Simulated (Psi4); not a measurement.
# doublet C6H12O+ at 3 levels

Wanted: a comparison of 3 runs (U-revPBE/def2-SVP, UBLYP/def2-SVP, UTPSS/def2-SVP) of doublet C6H12O+. 

The results are computed with Psi4 1.11.

## (1) The molecule

The species is C6H12O+ (19 atoms), meant as a doublet with charge +1. SMILES of the parent species: `C=COCCCC`. The shape is that of a PBE0-D4/def2-TZVP optimisation. This is one conformer, not always the lowest. That shape belongs to the parent species and isn't relaxed for this state.

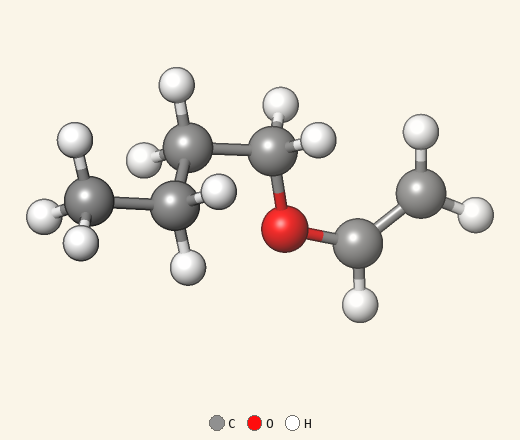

The structure, seen from a chosen angle (carbon grey, oxygen red, hydrogen white).

## (2) Energy and gradient at U-revPBE/def2-SVP (density fitting) (run 1)

Input file c6h12o.py:

```python
import psi4

psi4.set_memory('2200 MB')
psi4.set_num_threads(1)
psi4.core.set_output_file('output.dat', False)

mol = psi4.geometry("""
1 2
C      6.45197852    -0.61391533    -0.15110250
C      4.64043037    -0.75702429    -1.88823324
O      2.19863965    -0.10489870    -1.66554791
C      1.41644422     0.85999546     0.70333717
C     -1.37258367     1.43811938     0.57321063
C     -3.01649422    -0.88427844     0.17793661
C     -5.81088894    -0.24717618     0.04166846
H      8.33609216    -1.22439135    -0.65089727
H      6.14882866     0.08345031     1.74508649
H      5.01544652    -1.46637078    -3.77537044
H      1.81220956    -0.54528047     2.17940224
H      2.51178617     2.56522763     1.14152686
H     -1.70116925     2.80284179    -0.94871810
H     -1.90633682     2.38354936     2.33704320
H     -2.67785530    -2.22333837     1.72227749
H     -2.42688078    -1.84102788    -1.55628395
H     -6.20346064     1.03976511    -1.52706878
H     -6.96027706    -1.93902908    -0.23464729
H     -6.45592805     0.67372516     1.77638035
units au
symmetry c1
""")

psi4.set_options({
    'basis': 'def2-SVP',
    'reference': 'uks',
    'puream': True,
    'e_convergence': 1e-09,
    'd_convergence': 1e-08,
    'scf_type': 'df',
    'dft_radial_points': 99,
    'dft_spherical_points': 590,
    'maxiter': 100,
})

E, wfn = psi4.gradient("revpbe", molecule=mol, return_wfn=True)
psi4.oeprop(wfn, "MULLIKEN_CHARGES", "WIBERG_LOWDIN_INDICES", "QUADRUPOLE", title="REVPBE")
print('gradient / Eh bohr^-1')
print(E.np.round(6))
print(f'energy = {wfn.energy():.10f} Eh')
```

Started as:

```
python c6h12o.py
```

output.dat:

```text
[...]
  Running in c1 symmetry.
[...]
  Nuclear repulsion =  305.591328071591306
[...]
  Multiplicity = 2
[...]
  Nalpha       = 28
  Nbeta        = 27
[...]
    Number of basis functions: 158
[...]
   @DF-UKS iter   1:  -309.79798843563265    2.68686e-01   6.63633e-03 DIIS/ADIIS
[...]
   @DF-UKS iter  19:  -310.41735884788056   -3.75167e-12   2.77385e-09 DIIS
[...]
   @S^2 Observed:                7.550057508E-01
[...]
  @DF-UKS Final Energy:  -310.41735884788056
   => Energetics <=
    Nuclear Repulsion Energy =            305.5913280715913061
    One-Electron Energy =               -1013.3682199916379432
    Two-Electron Energy =                 442.5497901683017972
    DFT Exchange-Correlation Energy =     -45.1902570961357242
    Empirical Dispersion Energy =           0.0000000000000000
    VV10 Nonlocal Energy =                  0.0000000000000000
    Total Energy =                       -310.4173588478805641
  UHF NO Occupations:
  HONO-2 :   26  A 1.9997021
  HONO-1 :   27  A 1.9981022
[...]
  -Total Gradient:
     Atom            X                  Y                   Z
    ------   -----------------  -----------------  -----------------
       1       -0.034607092149    -0.003736255217    -0.038241554348
       2        0.059107576231     0.003240090404     0.049784316105
       3       -0.035076944848     0.009636783315     0.008545820953
       4        0.023544623120    -0.008532431020    -0.016391584685
       5       -0.002541459788     0.000356041106     0.005015774397
       6        0.011680138411    -0.009636432470    -0.011498803086
       7       -0.008135999390     0.005959221144     0.006571165739
       8       -0.013282692411     0.004197257060     0.003031835572
       9       -0.000417625880    -0.004633559581    -0.012742383275
      10       -0.001963408039     0.003914078183     0.012554660527
      11       -0.002772451937     0.007255393519    -0.005922519199
      12       -0.005444606976    -0.008683021421    -0.001069553653
[...]
```

The script printed:

```text
gradient / Eh bohr^-1
[[-0.034607 -0.003736 -0.038242]
 [ 0.059108  0.00324   0.049784]
 [-0.035077  0.009637  0.008546]
 [ 0.023545 -0.008532 -0.016392]
 [-0.002541  0.000356  0.005016]
 [ 0.01168  -0.009636 -0.011499]
 [-0.008136  0.005959  0.006571]
 [-0.013283  0.004197  0.003032]
 [-0.000418 -0.004634 -0.012742]
 [-0.001963  0.003914  0.012555]
 [-0.002772  0.007255 -0.005923]
 [-0.005445 -0.008683 -0.00107 ]
 [ 0.001187 -0.008404  0.006412]
 [ 0.001989 -0.005201 -0.008538]
 [-0.001906  0.010861 -0.006713]
 [-0.006116  0.008804  0.013321]
 [ 0.002925 -0.008677  0.007119]
 [ 0.006279  0.009021 -0.000572]
 [ 0.005548 -0.005737 -0.010664]]
energy = -310.4173588479 Eh
```

It took 2.6 min on 1 thread of AMD EPYC 7B13 (Zen 3), shared host; peak memory 1.5 GiB.

## (3) The energy at UBLYP/def2-SVP (density fitting) (run 2)

Input file job.dat:

```
memory 2200 MB

molecule {
  1 2
  C      6.45197852    -0.61391533    -0.15110250
  C      4.64043037    -0.75702429    -1.88823324
  O      2.19863965    -0.10489870    -1.66554791
  C      1.41644422     0.85999546     0.70333717
  C     -1.37258367     1.43811938     0.57321063
  C     -3.01649422    -0.88427844     0.17793661
  C     -5.81088894    -0.24717618     0.04166846
  H      8.33609216    -1.22439135    -0.65089727
  H      6.14882866     0.08345031     1.74508649
  H      5.01544652    -1.46637078    -3.77537044
  H      1.81220956    -0.54528047     2.17940224
  H      2.51178617     2.56522763     1.14152686
  H     -1.70116925     2.80284179    -0.94871810
  H     -1.90633682     2.38354936     2.33704320
  H     -2.67785530    -2.22333837     1.72227749
  H     -2.42688078    -1.84102788    -1.55628395
  H     -6.20346064     1.03976511    -1.52706878
  H     -6.96027706    -1.93902908    -0.23464729
  H     -6.45592805     0.67372516     1.77638035
  units au
  symmetry c1
}

set {
  basis                def2-SVP
  reference            uks
  puream               true
  e_convergence        1e-09
  d_convergence        1e-08
  scf_type             df
  dft_radial_points    99
  dft_spherical_points 590
  maxiter              100
}

energy_value, wavefunction = energy('blyp', return_wfn=True)
```

Started as:

```
psi4 job.dat job.out -n 1
```

job.out:

```text
[...]
  Running in c1 symmetry.
[...]
  Nuclear repulsion =  305.591328071591306
[...]
  Multiplicity = 2
[...]
  Nalpha       = 28
  Nbeta        = 27
[...]
    Number of basis functions: 158
[...]
   @DF-UKS iter   1:  -309.63279996983380    3.33714e-01   7.12442e-03 ADIIS/DIIS
[...]
   @DF-UKS iter  19:  -310.35349557595322   -8.75389e-12   4.02439e-09 DIIS
[...]
   @S^2 Observed:                7.539563065E-01
[...]
    Orbital Energies [Eh]
    ---------------------
    Alpha Occupied:
       1A    -19.084330     2A    -10.220152     3A    -10.172118
       4A    -10.169139     5A    -10.083982     6A    -10.071682
       7A    -10.045557     8A     -1.218495     9A     -0.931052
      10A     -0.886045    11A     -0.829794    12A     -0.758053
      13A     -0.711554    14A     -0.683659    15A     -0.673497
      16A     -0.649716    17A     -0.636314    18A     -0.574881
      19A     -0.559753    20A     -0.548568    21A     -0.535443
      22A     -0.516010    23A     -0.491564    24A     -0.474833
      25A     -0.457623    26A     -0.451233    27A     -0.434760
      28A     -0.430785
    Alpha Virtual:
[...]
  @DF-UKS Final Energy:  -310.35349557595322
   => Energetics <=
    Nuclear Repulsion Energy =            305.5913280715913061
    One-Electron Energy =               -1013.4150171730373131
    Two-Electron Energy =                 442.6069174759340967
    DFT Exchange-Correlation Energy =     -45.1367239504412865
    Empirical Dispersion Energy =           0.0000000000000000
    VV10 Nonlocal Energy =                  0.0000000000000000
    Total Energy =                       -310.3534955759532181
  UHF NO Occupations:
  HONO-2 :   26  A 1.9997794
  HONO-1 :   27  A 1.9985343
[...]
 Multipole Moments:
 ------------------------------------------------------------------------------------
     Multipole            Electronic (a.u.)      Nuclear  (a.u.)        Total (a.u.)
 ------------------------------------------------------------------------------------
 L = 1.  Multiply by 2.5417464519 to convert [e a0] to [Debye]
 Dipole X            :          7.7270298           -5.7014125            2.0256172
 Dipole Y            :         -0.4776880            0.3802470           -0.0974411
 Dipole Z            :         -2.7363238            2.9320663            0.1957425
 Magnitude           :                                                    2.0373844
[...]
```

Run time: 2.2 min. Hardware: 1 thread of AMD EPYC 7B13 (Zen 3), shared host; peak memory 1.5 GiB.

## (4) The energy at UTPSS/def2-SVP (density fitting) (run 3)

Input file calc.inp:

```
memory 2200 MB

molecule molecule1 {
  1 2
  C      3.414240    -0.324870    -0.079960
  C      2.455610    -0.400600    -0.999210
  O      1.163470    -0.055510    -0.881370
  C      0.749550     0.455090     0.372190
  C     -0.726340     0.761020     0.303330
  C     -1.596260    -0.467940     0.094160
  C     -3.074990    -0.130800     0.022050
  H      4.411270    -0.647920    -0.344440
  H      3.253820     0.044160     0.923460
  H      2.654060    -0.775970    -1.997840
  H      0.958980    -0.288550     1.153290
  H      1.329180     1.357460     0.604070
  H     -0.900220     1.483200    -0.502040
  H     -1.008790     1.261320     1.236710
  H     -1.417060    -1.176540     0.911390
  H     -1.284250    -0.974230    -0.823550
  H     -3.282730     0.550220    -0.808090
  H     -3.683220    -1.026090    -0.124170
  H     -3.416330     0.356520     0.940020
  units angstrom
  symmetry c1
}

set {
  basis def2-SVP
  reference uks
  puream true
  e_convergence 1e-09
  d_convergence 1e-08
  scf_type df
  dft_radial_points 99
  dft_spherical_points 590
  maxiter 100
}

energy_value, wavefunction = energy("tpss", return_wfn=True)
oeprop(wavefunction, "LOWDIN_CHARGES", "QUADRUPOLE", "WIBERG_LOWDIN_INDICES")
print_variables()
```

Started as:

```
psi4 calc.inp calc.out -n 1
```

calc.out:

```text
[...]
  Running in c1 symmetry.
[...]
  Nuclear repulsion =  305.591327957412545
[...]
  Multiplicity = 2
[...]
  Nalpha       = 28
  Nbeta        = 27
[...]
    Number of basis functions: 158
[...]
   @DF-UKS iter   1:  -310.00206099127382    1.67841e-01   6.38553e-03 ADIIS/DIIS
[...]
   @DF-UKS iter  18:  -310.57279510105423   -5.11591e-13   7.34618e-09 DIIS
[...]
   @S^2 Observed:                7.569060312E-01
[...]
    Orbital Energies [Eh]
    ---------------------
    Alpha Occupied:
       1A    -19.201658     2A    -10.304524     3A    -10.258969
       4A    -10.250398     5A    -10.161051     6A    -10.144926
       7A    -10.119122     8A     -1.252607     9A     -0.960338
      10A     -0.910100    11A     -0.848793    12A     -0.776994
      13A     -0.731353    14A     -0.703063    15A     -0.689351
      16A     -0.667618    17A     -0.652963    18A     -0.591229
      19A     -0.571497    20A     -0.561652    21A     -0.548257
      22A     -0.527079    23A     -0.500146    24A     -0.484251
      25A     -0.474259    26A     -0.455156    27A     -0.440291
      28A     -0.436514
    Alpha Virtual:
[...]
  @DF-UKS Final Energy:  -310.57279510105423
   => Energetics <=
    Nuclear Repulsion Energy =            305.5913279574125454
    One-Electron Energy =               -1013.3472421983533422
    Two-Electron Energy =                 442.5636012218940323
    DFT Exchange-Correlation Energy =     -45.3804820820074610
    Empirical Dispersion Energy =           0.0000000000000000
    VV10 Nonlocal Energy =                  0.0000000000000000
    Total Energy =                       -310.5727951010542256
  UHF NO Occupations:
  HONO-2 :   26  A 1.9995928
  HONO-1 :   27  A 1.9973821
[...]
 Multipole Moments:
 ------------------------------------------------------------------------------------
     Multipole            Electronic (a.u.)      Nuclear  (a.u.)        Total (a.u.)
 ------------------------------------------------------------------------------------
 L = 1.  Multiply by 2.5417464519 to convert [e a0] to [Debye]
 Dipole X            :          8.0267762           -5.7014125            2.3253637
 Dipole Y            :         -0.4828580            0.3802469           -0.1026111
 Dipole Z            :         -2.7602186            2.9320663            0.1718477
 Magnitude           :                                                    2.3339617
 L = 2.  Multiply by 1.3450342976 to convert [e a0^2] to [Debye ang]
 Quadrupole XX       :       -982.9415786          976.0455287           -6.8960499
 Quadrupole XY       :         31.3916793          -33.5816360           -2.1899568
[...]
```

Run time: 6.5 min. Hardware: 1 thread of AMD EPYC 7B13 (Zen 3), shared host; peak memory 1.8 GiB.

## (5) All runs side by side

| run | level | task | energy (Eh) | HOMO energy (eV) | LUMO energy (eV) | ⟨S²⟩ | wall time |
| --- | --- | --- | --- | --- | --- | --- | --- |
| 1 | U-revPBE/def2-SVP (density fitting) | gradient | -310.417359 | -11.71 | -11.46 | 0.755 | 2.6 min |
| 2 | UBLYP/def2-SVP (density fitting) | energy | -310.353496 | -11.66 | -11.40 | 0.754 | 2.2 min |
| 3 | UTPSS/def2-SVP (density fitting) | energy | -310.572795 | -11.82 | -11.50 | 0.757 | 6.5 min |

## (6) What came out

```
                                 quantity          value
                      run 3: total energy  -310.57280 Eh
run 3: HOMO energy (highest over α and β)      -11.82 eV
 run 3: LUMO energy (lowest over α and β)      -11.50 eV
                              run 3: ⟨S²⟩          0.757
```

**Reading.** Totals of different functionals can't be ranked against each other. All runs together took 11 min, the longest 6.5 min.
